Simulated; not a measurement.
## A single-molecule junction: (CH2)2 chain with amine ends, between Au (111) faces with adatoms

Aim: how well does this molecule conduct, and through which levels?

Program: an electronic-structure code. Level of theory: DFT PBE, plane waves, PAW; relaxation of a junction, electrodes held but for their tips, in the first sound run; inputs show where later runs differ. Results are calculated unless marked as measured.

**1. The structure**

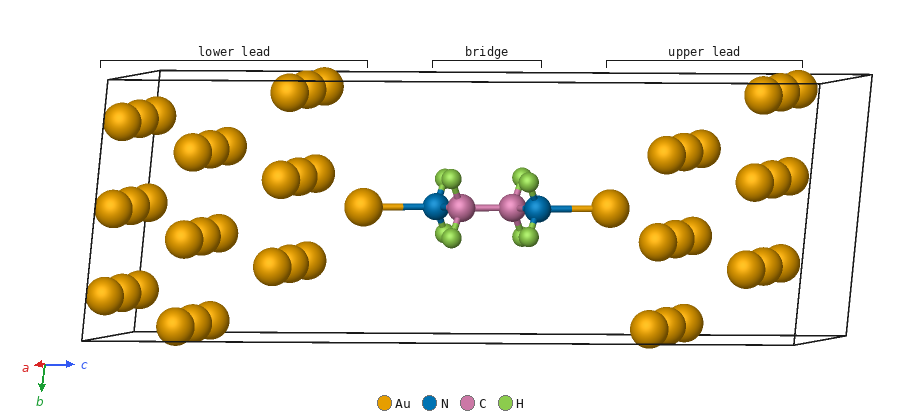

The starting structure, seen from the side, with the c axis across the page (gold orange, nitrogen blue, carbon pink, hydrogen green).

The cell holds 59 atoms: 47 Au, 2 N, 2 C and 8 H. Cell: a = 8.825 Å, b = 8.825 Å, c = 21.537 Å, α = 90.0°, β = 90.0°, γ = 60.0°. Electrodes: Au (111) 3x3 face with an adatom; the apex atoms were set 7.463 Å apart; the free molecule is NCCN. Regions: lower lead, 28 atoms (28 Au); bridge, 12 atoms (2 N, 2 C and 8 H); upper lead, 19 atoms (19 Au). The structure is stacked along c, and the current runs across the ab planes.

**2. Relaxing the junction**

The bridge and the electrodes' tips relax, while 45 atoms stay at the lead's spacing, so that the ends still repeat as a lead. A lower cutoff serves here, since only the geometry is wanted.

input.yaml

```yaml
crystal:
  lattice:
    - [8.8246926292, 0.0, 0.0]
    - [4.4123463146, 7.6424079975, 0.0]
    - [0.0, 0.0, 21.5370303459]
  atoms:
    - { symbol: Au, position: [0.833333333, 0.833333333, 0.0] }
    - { symbol: Au, position: [0.833333333, 0.166666667, 0.0] }
    - { symbol: Au, position: [0.833333333, 0.5, 0.0] }
    - { symbol: Au, position: [0.166666667, 0.833333333, 0.0] }
    - { symbol: Au, position: [0.166666667, 0.166666667, 0.0] }
    - { symbol: Au, position: [0.166666667, 0.5, 0.0] }
    - { symbol: Au, position: [0.5, 0.833333333, 0.0] }
    - { symbol: Au, position: [0.5, 0.166666667, 0.0] }
    - { symbol: Au, position: [0.5, 0.5, 0.0] }
    - { symbol: Au, position: [0.944444444, 0.944444444, 0.111518491] }
    - { symbol: Au, position: [0.944444444, 0.277777778, 0.111518491] }
    - { symbol: Au, position: [0.944444444, 0.611111111, 0.111518491] }
    - { symbol: Au, position: [0.277777778, 0.944444444, 0.111518491] }
    - { symbol: Au, position: [0.277777778, 0.277777778, 0.111518491] }
    - { symbol: Au, position: [0.277777778, 0.611111111, 0.111518491] }
    - { symbol: Au, position: [0.611111111, 0.944444444, 0.111518491] }
    - { symbol: Au, position: [0.611111111, 0.277777778, 0.111518491] }
    - { symbol: Au, position: [0.611111111, 0.611111111, 0.111518491] }
    - { symbol: Au, position: [0.055555556, 0.055555556, 0.223036982] }
    - { symbol: Au, position: [0.055555556, 0.388888889, 0.223036982] }
    - { symbol: Au, position: [0.055555556, 0.722222222, 0.223036982] }
    - { symbol: Au, position: [0.388888889, 0.055555556, 0.223036982] }
    - { symbol: Au, position: [0.388888889, 0.388888889, 0.223036982] }
    - { symbol: Au, position: [0.388888889, 0.722222222, 0.223036982] }
    - { symbol: Au, position: [0.722222222, 0.055555556, 0.223036982] }
    - { symbol: Au, position: [0.722222222, 0.388888889, 0.223036982] }
    - { symbol: Au, position: [0.722222222, 0.722222222, 0.223036982] }
    - { symbol: Au, position: [0.5, 0.5, 0.326749178] }
    - { symbol: "N", position: [0.402852526, 0.500000207, 0.421574696] }
    - { symbol: C, position: [0.527762401, 0.500001153, 0.466113158] }
    - { symbol: C, position: [0.472236577, 0.500002531, 0.53388686] }
    - { symbol: "N", position: [0.597147593, 0.500000708, 0.578425404] }
    - { symbol: H, position: [0.38885557, 0.393540791, 0.429101598] }
    - { symbol: H, position: [0.282395824, 0.606458877, 0.429101351] }
    - { symbol: H, position: [0.656172328, 0.384645414, 0.457536538] }
    - { symbol: H, position: [0.540816323, 0.615356858, 0.457536045] }
    - { symbol: H, position: [0.459180105, 0.384648371, 0.542463831] }
    - { symbol: H, position: [0.343827808, 0.61535957, 0.542463561] }
    - { symbol: H, position: [0.717603744, 0.39354104, 0.570898562] }
    - { symbol: H, position: [0.611145925, 0.606459413, 0.570898998] }
    - { symbol: Au, position: [0.5, 0.5, 0.673250822] }
    - { symbol: Au, position: [0.277777778, 0.277777778, 0.776963018] }
    - { symbol: Au, position: [0.277777778, 0.611111111, 0.776963018] }
    - { symbol: Au, position: [0.277777778, 0.944444444, 0.776963018] }
    - { symbol: Au, position: [0.611111111, 0.277777778, 0.776963018] }
    - { symbol: Au, position: [0.611111111, 0.611111111, 0.776963018] }
    - { symbol: Au, position: [0.611111111, 0.944444444, 0.776963018] }
    - { symbol: Au, position: [0.944444444, 0.277777778, 0.776963018] }
    - { symbol: Au, position: [0.944444444, 0.611111111, 0.776963018] }
    - { symbol: Au, position: [0.944444444, 0.944444444, 0.776963018] }
    - { symbol: Au, position: [0.388888889, 0.388888889, 0.888481509] }
    - { symbol: Au, position: [0.388888889, 0.722222222, 0.888481509] }
    - { symbol: Au, position: [0.388888889, 0.055555556, 0.888481509] }
    - { symbol: Au, position: [0.722222222, 0.388888889, 0.888481509] }
    - { symbol: Au, position: [0.722222222, 0.722222222, 0.888481509] }
    - { symbol: Au, position: [0.722222222, 0.055555556, 0.888481509] }
    - { symbol: Au, position: [0.055555556, 0.388888889, 0.888481509] }
    - { symbol: Au, position: [0.055555556, 0.722222222, 0.888481509] }
    - { symbol: Au, position: [0.055555556, 0.055555556, 0.888481509] }
kpoints:
  mp_grid: { grid: [2, 2, 1] }
scf:
  occupations: { method: fermi_dirac, width: 0.1 }
hamiltonian:
  xc: pbe
relax:
  constraints:
    - { sites: [0, 1, 2, 3, 4, 5, 6, 7, 8, 9, 10, 11, 12, 13, 14, 15, 16, 17, 18, 19, 20, 21, 22, 23, 24, 25, 26, 41, 42, 43, 44, 45, 46, 47, 48, 49, 50, 51, 52, 53, 54, 55, 56, 57, 58] }
  f_tol: 0.06
  max_steps: 35
basis:
  ecutwfc: "350 eV"
```

Run with:

```sh
$ dft run input.yaml --threads 16 --pin off --max-ram 32768MiB --backend cpu --events-out ev --progress --plain --runs-dir out
```

Numbers of over 12 decimals in the logs are rounded to 6 here.

The program printed:

```text
Warning: the atoms were moved onto the symmetric positions of the space group found under crystal.symmetry.tolerance 1.0e-5 (fractional; no operation is sought that the atoms, as they stand in a round, miss by more than twice it, and no atom is moved by as much as it), and the run uses the moved positions. Before a round's move an operation carried an atom to 4.07e-5 Å from where it should land, the largest such dist [...]
Warning: basis.ecutwfc = 350 eV is below the records' recommended 420 eV, and the density's cutoff is lower with it unless basis.ecutrho_ratio is high enough to keep the records' density cutoff: compare with a run at a higher cutoff
Engine: dft, x86_64-unknown-linux-gnu
Pseudopotentials: kind: paw
Pseudopotential: Au, paw, valence charge 19, recommended cutoff 420 eV (normal), Au.paw
Pseudopotential: N, paw, valence charge 5, recommended cutoff 420 eV (normal), N.paw
Pseudopotential: C, paw, valence charge 4, recommended cutoff 420 eV (normal), C.paw
Pseudopotential: H, paw, valence charge 1, recommended cutoff 420 eV (normal), H.paw
Functional definition: PBE
  parameter kappa = 0.804
  parameter beta = 0.066725
  exchange = pbe_x(kappa = kappa, mu = beta*pi^2/3)
  correlation = pbe_c(beta = beta)
Crystal: 59 atoms, lattice volume = 1452.498 Å³
Basis set: ecut = 350 eV, 21659 PW (Γ), exchange–correlation on 108×108×270 points (8 copies of the dense FFT grid, shifted against one another)
Bands: 552, of which v1, the nominal top of the filled ones, is band 460 counted from 1 (459 counted from 0)
Symmetry: 2 space group operations
Space group: P-1 (ITA 2), of the structure as read, at distance tolerance 1.1e-4 Å
k-points: 4
Non-local potential: Au, projectors of the file, l = 0: 3, l = 1: 2, l = 2: 2, l = 3: 1
Non-local potential: N, projectors of the file, l = 0: 2, l = 1: 2, l = 2: 1
Non-local potential: C, projectors of the file, l = 0: 2, l = 1: 2, l = 2: 1
Non-local potential: H, projectors of the file, l = 0: 2, l = 1: 1
PAW form: soft (Blöchl's): semilocal exchange-correlation on the pseudo side does not see the compensation charge
PAW one-centre angular grid: Au, 590 points (default); XC on 64 Gauss nodes
PAW one-centre angular grid: N, 110 points (default); XC on 64 Gauss nodes
PAW one-centre angular grid: C, 110 points (default); XC on 64 Gauss nodes
PAW one-centre angular grid: H, 110 points (default); XC on 64 Gauss nodes
Initial density: superposition of atomic densities (neutral atoms: chi_scale 0, normalization atom), corrected by the library's trained network
Initial wavefunctions: pseudopotential atomic-orbital guess
Functional: x = pbe(κ = 0.804, μ = 0.219515), c = pbe(β = 0.066725)
SCF iter   1: F=—  HF=-619408.958980 eV  |F-HF|=—  |Δ(HF+E_count)|=         —  Δρ=3.72e-3  dr2=1.14e0  ethr=1.77e-3  ⟨swp⟩=5.5  Hψ=7975  notcnv=0  defer=179
preconditioner: auto → LDOS  [metal: Δε(μ)=0.016 eV  Ē_g=8.902 eV  σ=0.100 eV  W_gap=0.04  n_scr=412 (ndim 8)  ℏωp=22.7 eV  f_vac=0.339  D(μ)=34.19/eV (n_scr^D=212)  β→1.0]
SCF iter   2: F=—  HF=-619408.804038 eV  |F-HF|=—  |Δ(HF+E_count)|=   1.55e-1  Δρ=3.13e-3  dr2=2.32e-1  ethr=1.24e-4  ⟨swp⟩=2.0  Hψ=3732  notcnv=0  defer=258
SCF iter   3: F=—  HF=-619408.769501 eV  |F-HF|=—  |Δ(HF+E_count)|=   3.45e-2  Δρ=1.51e-3  dr2=1.14e-1  ethr=2.53e-5  ⟨swp⟩=2.0  Hψ=3757  notcnv=0  defer=243
SCF iter   4: F=—  HF=-619408.754706 eV  |F-HF|=—  |Δ(HF+E_count)|=   1.48e-2  Δρ=5.70e-4  dr2=2.76e-2  ethr=1.24e-5  ⟨swp⟩=2.0  Hψ=3018  notcnv=0  defer=243
SCF iter   5: F=—  HF=-619408.754372 eV  |F-HF|=—  |Δ(HF+E_count)|=   3.34e-4  Δρ=2.27e-4  dr2=3.07e-3  ethr=3.00e-6  ⟨swp⟩=2.0  Hψ=3026  notcnv=0  defer=243
SCF iter   6: F=—  HF=-619408.753940 eV  |F-HF|=—  |Δ(HF+E_count)|=   4.33e-4  Δρ=5.55e-5  dr2=2.54e-4  ethr=3.34e-7  ⟨swp⟩=2.0  Hψ=3048  notcnv=0  defer=243
SCF iter   7: F=-619408.753902 eV  HF=-619408.753917 eV  |F-HF|=1.50e-5  |Δ(HF+E_count)|=   2.26e-5  Δρ=1.95e-5  dr2=1.89e-5  ethr=9.79e-9  ⟨swp⟩=2.2  Hψ=7193  notcnv=0
SCF 1 converged in 7 iterations: F = -619408.753902 eV  dr2 = 1.89e-5
  greatest PAW one-centre occupation: 1.001 electrons in one spin orbital (limit 2), on the Au atom at site 42 (counted from 0), in its partial waves of l = 0
relax step   1: F+E_penalty+E_count = -619408.75390202 eV  Δ(F+E_penalty+E_count) = +0.000e0 eV  max|allowed force component| = 9.045e-1 eV/Å  Δτ_max = 0.0000 Å  (7 SCF iters, dr2 threshold 9.00e-5 eV, accepted)
Initial density: handed on by an earlier stage of this run
Initial wavefunctions: those handed on with the density
iter 1 solved again at ethr=5.60e-5 eV; its pass at ethr=3.10e-3 eV (dr2=5.15e-1 eV) is discarded
SCF iter   1: F=—  HF=-619408.859797 eV  |F-HF|=—  |Δ(HF+E_count)|=         —  Δρ=9.35e-3  dr2=5.19e-1  ethr=5.60e-5  ⟨swp⟩=2.0  Hψ=8341  notcnv=0  defer=202
preconditioner: auto → LDOS  [metal: Δε(μ)=0.029 eV  Ē_g=8.827 eV  σ=0.100 eV  W_gap=0.07  n_scr=412 (ndim 8)  ℏωp=22.7 eV  f_vac=0.340  D(μ)=32.55/eV (n_scr^D=186)  β→1.0]
SCF iter   2: F=—  HF=-619408.858008 eV  |F-HF|=—  |Δ(HF+E_count)|=   1.79e-3  Δρ=2.63e-3  dr2=1.04e-1  ethr=5.60e-5  ⟨swp⟩=3.0  Hψ=4853  notcnv=0  defer=202
SCF iter   3: F=—  HF=-619408.834378 eV  |F-HF|=—  |Δ(HF+E_count)|=   2.36e-2  Δρ=1.37e-3  dr2=2.93e-2  ethr=1.13e-5  ⟨swp⟩=3.0  Hψ=3369  notcnv=0  defer=202
SCF iter   4: F=—  HF=-619408.828643 eV  |F-HF|=—  |Δ(HF+E_count)|=   5.73e-3  Δρ=2.13e-4  dr2=7.42e-4  ethr=3.19e-6  ⟨swp⟩=3.0  Hψ=3639  notcnv=0  defer=231
SCF iter   5: F=—  HF=-619408.828465 eV  |F-HF|=—  |Δ(HF+E_count)|=   1.78e-4  Δρ=5.29e-5  dr2=9.17e-5  ethr=8.07e-8  ⟨swp⟩=3.0  Hψ=3215  notcnv=0  defer=231
SCF iter   6: F=-619408.828442 eV  HF=-619408.828452 eV  |F-HF|=9.75e-6  |Δ(HF+E_count)|=   1.34e-5  Δρ=1.88e-5  dr2=1.19e-5  ethr=5.56e-9  ⟨swp⟩=4.2  Hψ=6796  notcnv=0
SCF 2 converged in 6 iterations: F = -619408.828442 eV  dr2 = 1.19e-5
relax step   2: F+E_penalty+E_count = -619408.82844226 eV  Δ(F+E_penalty+E_count) = -7.454e-2 eV  max|allowed force component| = 8.519e-1 eV/Å  Δτ_max = 0.1948 Å  (6 SCF iters, dr2 threshold 5.11e-5 eV, accepted)
SCF iter   1: F=—  HF=-619408.905069 eV  |F-HF|=—  |Δ(HF+E_count)|=         —  Δρ=2.56e-3  dr2=3.78e-2  ethr=4.48e-5  ⟨swp⟩=4.0  Hψ=5022  notcnv=0  defer=259
preconditioner: auto → LDOS  [metal: Δε(μ)=0.038 eV  Ē_g=8.818 eV  σ=0.100 eV  W_gap=0.10  n_scr=412 (ndim 8)  ℏωp=22.7 eV  f_vac=0.339  D(μ)=32.37/eV (n_scr^D=186)  β→1.0]
SCF iter   2: F=—  HF=-619408.904540 eV  |F-HF|=—  |Δ(HF+E_count)|=   5.29e-4  Δρ=5.99e-4  dr2=6.90e-3  ethr=4.11e-6  ⟨swp⟩=3.0  Hψ=4565  notcnv=0  defer=256
[...]
E sigma→0 (E₀):  -619408.407036 eV
Entropy (-TS):   -1.002384 eV (-16.990 meV/atom)
Fermi energy:    10.014761 eV
--- Per-component energies (eV) ---
  E_band       = -18889.531311
  E_kinetic    = 28950.753811
  E_local      = -696025.174372  (includes V_loc(G=0)·N_el)
  E_nonlocal   = 3645.014633
  E_hartree    = 337426.948355
  E_xc         = -10974.212665
  E_vxc        = -13257.121821  (∫ρ·V_xc dr)
  E_paw        = -456674.914756  (= ΣΔE_a)
  E_vpaw       = -17057.040029  (= ΣTr[D̂ρ^β])
  E_aug_tail   = 0.146023  (compensation charges beyond the density's cutoff)
  E_ewald      = 174243.533128
  E_smearing   = -1.002384  (= −TS)
  E_closure    = 0.000000  (closes the sum)
  Σ components = -619408.908228   (vs F -619408.908228, Δ=0.00e0)
--- Forces (eV/Å), atoms counted from 1 ---
  atom   1  Au    -0.00148681     0.00101856    -0.03995478
  atom   2  Au     0.00633765    -0.00965145    -0.00625049
  atom   3  Au     0.01620491    -0.00373707    -0.00767972
  atom   4  Au    -0.00633765     0.00965145     0.00625049
  atom   5  Au     0.00148681    -0.00101856     0.03995478
  atom   6  Au    -0.01620491     0.00373707     0.00767972
  atom   7  Au     0.00484823     0.01426939    -0.00150398
  atom   8  Au    -0.00484823    -0.01426939     0.00150398
  atom   9  Au     0.00000000     0.00000000     0.00000000
  atom  10  Au    -0.01383568     0.00605413    -0.23668110
  atom  11  Au    -0.09973045     0.05559382    -0.13952179
  atom  12  Au    -0.01881712     0.01277476    -0.23374909
  atom  13  Au    -0.00744678    -0.09840931    -0.17055177
  atom  14  Au     0.07708422     0.05234714    -0.18126848
  atom  15  Au     0.01130148    -0.00433186    -0.31127960
  atom  16  Au     0.02095257    -0.02060241    -0.23160866
  atom  17  Au     0.00452815     0.00008152    -0.34141540
  atom  18  Au     0.00532026     0.00195757    -0.36440461
  atom  19  Au     0.00838760    -0.01796405     0.13270491
  atom  20  Au     0.02711393    -0.00380278     0.14073761
  atom  21  Au    -0.08824505     0.05072320     0.17385204
  atom  22  Au    -0.00558342     0.01148479     0.15909302
  atom  23  Au    -0.40503104    -0.23793165    -0.00280064
  atom  24  Au     0.03727916     0.37006158     0.11180333
  atom  25  Au    -0.00302819    -0.09663204     0.18006105
  atom  26  Au     0.32308540    -0.13551958     0.15769092
  atom  27  Au     0.08109713     0.04944390     0.17961669
  atom  28  Au     0.01441507    -0.01437008    -0.00435508
  atom  29  N     -0.00322704     0.00347383     0.00921146
  atom  30  C     -0.01303502     0.00062762    -0.00523267
  atom  31  C      0.01303502    -0.00062762     0.00523267
  atom  32  N      0.00322704    -0.00347383    -0.00921146
  atom  33  H      0.00212583     0.00275679    -0.00686291
  atom  34  H      0.00626025     0.00419335    -0.00945666
  atom  35  H      0.00363427     0.00029555    -0.00055590
  atom  36  H      0.00492824    -0.00014710     0.00085972
  atom  37  H     -0.00492824     0.00014710    -0.00085972
  atom  38  H     -0.00363427    -0.00029555     0.00055590
  atom  39  H     -0.00626025    -0.00419335     0.00945666
  atom  40  H     -0.00212583    -0.00275679     0.00686291
[...]
atom  48  Au     0.08824505    -0.05072320    -0.17385204
  atom  49  Au    -0.02711393     0.00380278    -0.14073761
  atom  50  Au    -0.00838760     0.01796405    -0.13270491
  atom  51  Au    -0.00532026    -0.00195757     0.36440461
  atom  52  Au    -0.00452815    -0.00008152     0.34141540
  atom  53  Au    -0.02095257     0.02060241     0.23160866
  atom  54  Au    -0.01130148     0.00433186     0.31127960
  atom  55  Au    -0.07708422    -0.05234714     0.18126848
  atom  56  Au     0.00744678     0.09840931     0.17055177
  atom  57  Au     0.01881712    -0.01277476     0.23374909
  atom  58  Au     0.09973045    -0.05559382     0.13952179
  atom  59  Au     0.01383568    -0.00605413     0.23668110
  max |Σ_I F_I| component: 5.00e-16 eV/Å
--- Relaxed structure (6 steps of the walk, 5 accepted, 0 SCFs on fresh bases) ---
  F+E_penalty+E_count = -619408.90822806 eV   max|allowed force component| = 1.442e-2 eV/Å
  atoms:
    - { symbol: Au, position: [0.833333333, 0.833333, 2.869644227721001e-17] }
    - { symbol: Au, position: [0.833333, 0.166667, 2.869644227721001e-17] }
    - { symbol: Au, position: [0.833333, 0.500000, 2.869644227721001e-17] }
    - { symbol: Au, position: [0.166666667, 0.833333, 2.869644227721001e-17] }
    - { symbol: Au, position: [0.166667, 0.166667, 2.869644227721001e-17] }
    - { symbol: Au, position: [0.166667, 0.500000, 2.869644227721001e-17] }
    - { symbol: Au, position: [0.500000, 0.833333, 2.869644227721001e-17] }
    - { symbol: Au, position: [0.5, 0.166667, 2.869644227721001e-17] }
    - { symbol: Au, position: [0.500000, 0.500000, 2.869644227721001e-17] }
    - { symbol: Au, position: [0.944444444, 0.944444, 0.111518] }
    - { symbol: Au, position: [0.944444, 0.277777778, 0.111518] }
    - { symbol: Au, position: [0.944444, 0.611111111, 0.111518] }
    - { symbol: Au, position: [0.277778, 0.944444, 0.111518] }
    - { symbol: Au, position: [0.277778, 0.277777778, 0.111518] }
    - { symbol: Au, position: [0.277778, 0.611111111, 0.111518] }
    - { symbol: Au, position: [0.611111, 0.944444, 0.111518] }
    - { symbol: Au, position: [0.611111, 0.277777778, 0.111518] }
    - { symbol: Au, position: [0.611111111, 0.611111111, 0.111518] }
    - { symbol: Au, position: [0.055556, 0.055556, 0.223037] }
    - { symbol: Au, position: [0.055556, 0.388889, 0.223037] }
    - { symbol: Au, position: [0.055556, 0.722222222, 0.223037] }
    - { symbol: Au, position: [0.388889, 0.055556, 0.223037] }
    - { symbol: Au, position: [0.388889, 0.388889, 0.223037] }
    - { symbol: Au, position: [0.388889, 0.722222222, 0.223037] }
    - { symbol: Au, position: [0.722222222, 0.055556, 0.223037] }
    - { symbol: Au, position: [0.722222, 0.388889, 0.223037] }
    - { symbol: Au, position: [0.722222, 0.722222222, 0.223037] }
    - { symbol: Au, position: [0.509227, 0.494750, 0.322266] }
    - { symbol: N, position: [0.413361, 0.500586, 0.418904] }
    - { symbol: C, position: [0.532068, 0.499679, 0.467149] }
    - { symbol: C, position: [0.467932, 0.500321, 0.532851] }
    - { symbol: N, position: [0.586639, 0.499414, 0.581096] }
    - { symbol: H, position: [0.397104, 0.393989, 0.422737] }
    - { symbol: H, position: [0.291775, 0.609265, 0.422210] }
    - { symbol: H, position: [0.661427, 0.383387, 0.459578] }
    - { symbol: H, position: [0.547207, 0.614721, 0.459499] }
    - { symbol: H, position: [0.452793, 0.385279, 0.540501] }
    - { symbol: H, position: [0.338573, 0.616613, 0.540422] }
    - { symbol: H, position: [0.708225, 0.390735, 0.577790] }
    - { symbol: H, position: [0.602896, 0.606011, 0.577263] }
    - { symbol: Au, position: [0.490773, 0.505250, 0.677734] }
    - { symbol: Au, position: [0.277778, 0.277777778, 0.776963] }
    - { symbol: Au, position: [0.277778, 0.611111111, 0.776963] }
    - { symbol: Au, position: [0.277778, 0.944444, 0.776963] }
    - { symbol: Au, position: [0.611111, 0.277777778, 0.776963] }
    - { symbol: Au, position: [0.611111111, 0.611111111, 0.776963] }
    - { symbol: Au, position: [0.611111, 0.944444, 0.776963] }
    - { symbol: Au, position: [0.944444, 0.277777778, 0.776963] }
    - { symbol: Au, position: [0.944444, 0.611111111, 0.776963] }
    - { symbol: Au, position: [0.944444444, 0.944444, 0.776963] }
    - { symbol: Au, position: [0.388889, 0.388889, 0.888481509] }
    - { symbol: Au, position: [0.388889, 0.722222222, 0.888481509] }
    - { symbol: Au, position: [0.388889, 0.055556, 0.888481509] }
    - { symbol: Au, position: [0.722222, 0.388889, 0.888481509] }
    - { symbol: Au, position: [0.722222, 0.722222222, 0.888481509] }
    - { symbol: Au, position: [0.722222222, 0.055556, 0.888481509] }
    - { symbol: Au, position: [0.055556, 0.388889, 0.888481509] }
    - { symbol: Au, position: [0.055556, 0.722222222, 0.888481509] }
    - { symbol: Au, position: [0.055556, 0.055556, 0.888481509] }
[key lines of the parts left out:]
SCF converged after 6 iterations
Free energy (F): -619408.908228 eV
```

Elapsed: 2.9 min, on 16 threads of AMD EPYC 7R43, shared host; peak memory 9.1 GiB; 29 min of CPU time.

This run has no spin polarisation although its electron count is odd.

[end of part 1 of 3]

[Logs are printed without paths, hosts, clocks, repeated set-up lines and the standing remarks that a program may print on its own settings, such as how far it seeks lower states.]

[Hosts, paths, dates, database ids (printed as entryN), source tags and the programs' standing remarks are cut or masked in the printed files.]
